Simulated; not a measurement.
## Electronic structure of CH9N4Nb (Nb(NMe)(NH2)3) in real space

Input

```
crystal:
  periodic: [false, false, false]
  atoms:
    - {symbol: Nb, position_ang: [-0.002515, 0.000214, -0.616251]}
    - {symbol: N, position_ang: [0.005092, -0.000365, 1.135613]}
    - {symbol: C, position_ang: [0.010708, -0.000803, 2.552070]}
    - {symbol: H, position_ang: [0.891107, 0.533576, 2.955070]}
    - {symbol: H, position_ang: [-0.889963, 0.492875, 2.962130]}
    - {symbol: H, position_ang: [0.035815, -1.029233, 2.958014]}
    - {symbol: N, position_ang: [1.894711, -0.028215, -1.229738]}
    - {symbol: H, position_ang: [2.712413, -0.247436, -0.668437]}
    - {symbol: H, position_ang: [2.203490, 0.371441, -2.113407]}
    - {symbol: N, position_ang: [-0.930394, 1.659975, -1.217005]}
    - {symbol: H, position_ang: [-1.436584, 1.731298, -2.097134]}
    - {symbol: H, position_ang: [-1.145579, 2.475464, -0.650943]}
    - {symbol: N, position_ang: [-0.979726, -1.630641, -1.217966]}
    - {symbol: H, position_ang: [-0.793655, -2.100981, -2.101200]}
    - {symbol: H, position_ang: [-1.574920, -2.227159, -0.650817]}
basis:
  gaussian: {orbitals: def2-TZVP, initial_orbitals: start.molden}
hamiltonian: {xc: pbe0, dispersion: d4}
scf: {omitted_lower_state_checks: [starts]}
output: {orbitals: {seedname: orbitals}}
```

Command:

```sh
dft run in.yaml --threads 2 --pin off --events-out ev --progress --plain --max-ram 32768MiB --backend cpu
```

Geometry: PBE0-D4/def2-SVP; core potentials replace the inner electrons of Nb.

The calculation used an electronic-structure code, RKS PBE0-D4/def2-TZVP.

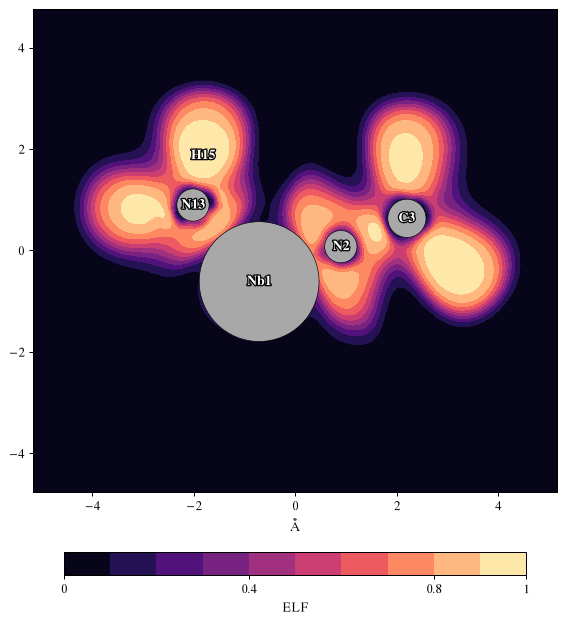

Figure 1. Electron localisation function on the plane of atoms N2, Nb1 and N13. Grey discs cover the atomic cores.

### Describe what can be read from this map.

- The section cuts through Nb, N, C and H sites.
- C–N (1.42 Å): the ELF peaks at about 0.95 between the atoms (a shared electron pair).
- Nb–N (1.75 Å): the ELF peaks at about 0.70 in the valence shell of N, 0.6 Å from its nucleus, and drops to about 0.30 between the two atoms.
- N–H (1.02 Å): the ELF climbs to about 1 towards the hydrogen, as it does in any bond to H: a covalent bond by its length.
- Nb–N (1.99 Å): the ELF peaks at about 0.90 in the valence shell of N, 0.6 Å from its nucleus, and is about 0.30 at the midpoint.

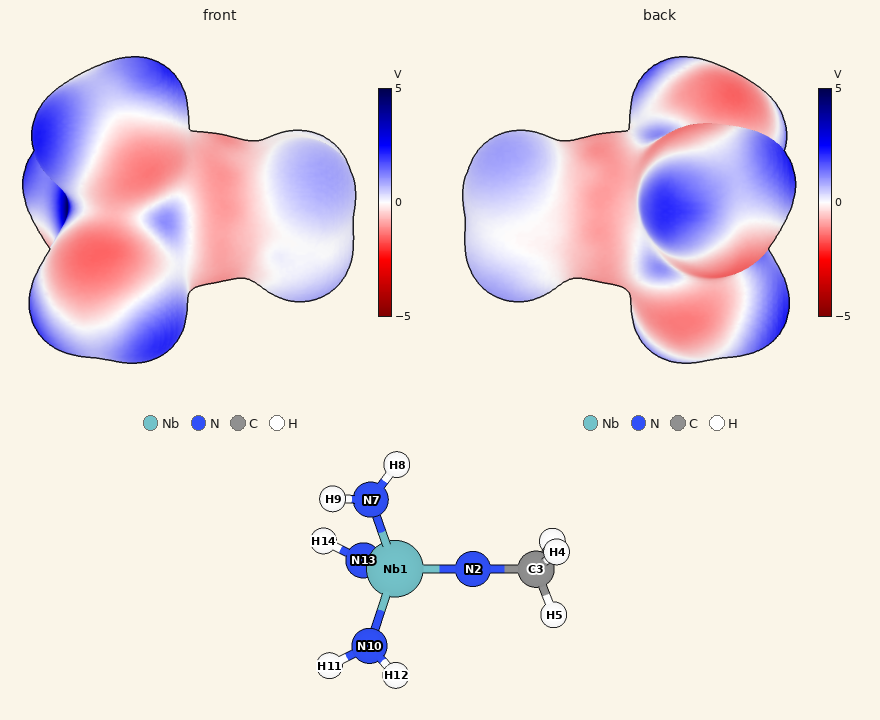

Figure 2. The electrostatic potential painted on the density surface at 0.004 e/bohr³, seen from the front and from behind; the colour scale runs from red (negative) to blue (positive). The bare structure is drawn below in the same view.

### Which sites attract a positive test charge, and which a negative one?

A positive charge is drawn to the negative regions and a negative charge to the positive ones. The most negative region (about −1.5 V) lies over N7, N10 and N13, the most positive (about +4.1 V) over Nb1.

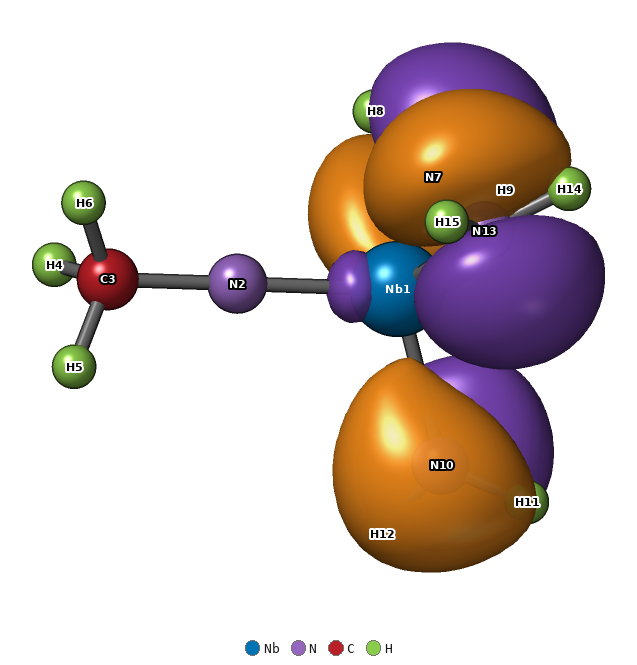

Figure 3. The HOMO at ±0.08 Å⁻³ᐟ² (orange and purple are the two phases), seen at an oblique angle.

### Describe this orbital and give its energy.

It lies mainly on N7 (about 25 %), N10 (about 25 %), N13 (about 25 %) and Nb1 (about 10 %); largely a combination of lone pairs on N7, N10 and N13. Its energy is −6.57 eV.

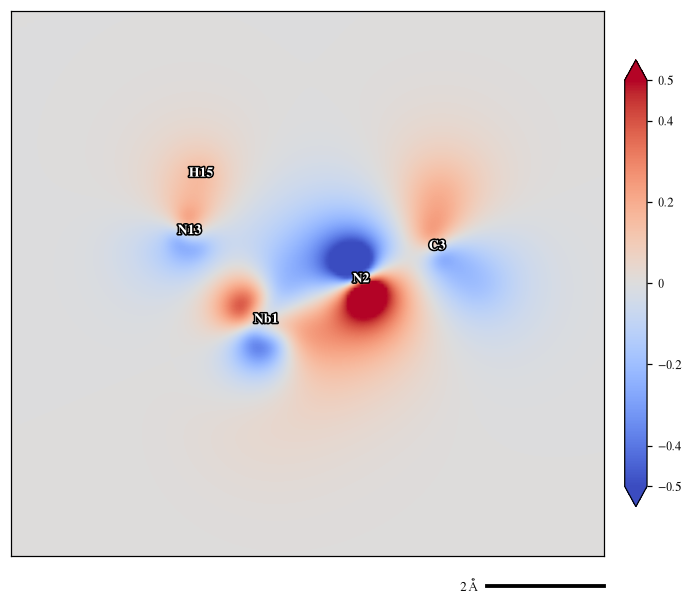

Figure 4. The HOMO−1 on the plane of atoms N2, Nb1 and N13 (values in Å⁻³ᐟ²; the overall sign is arbitrary).

### What is the character of this orbital?

It lies mainly on N2 (about 40 %), Nb1 (about 20 %) and C3 (about 10 %). It is one of a degenerate set, so its orientation is arbitrary. Its energy is −6.71 eV.

Cost: the PBE0-D4/def2-TZVP single point behind this (15 atoms in its input) took 5.5 s on 2 threads of AMD EPYC 7R13. The host was shared with other jobs. The program was a development build.
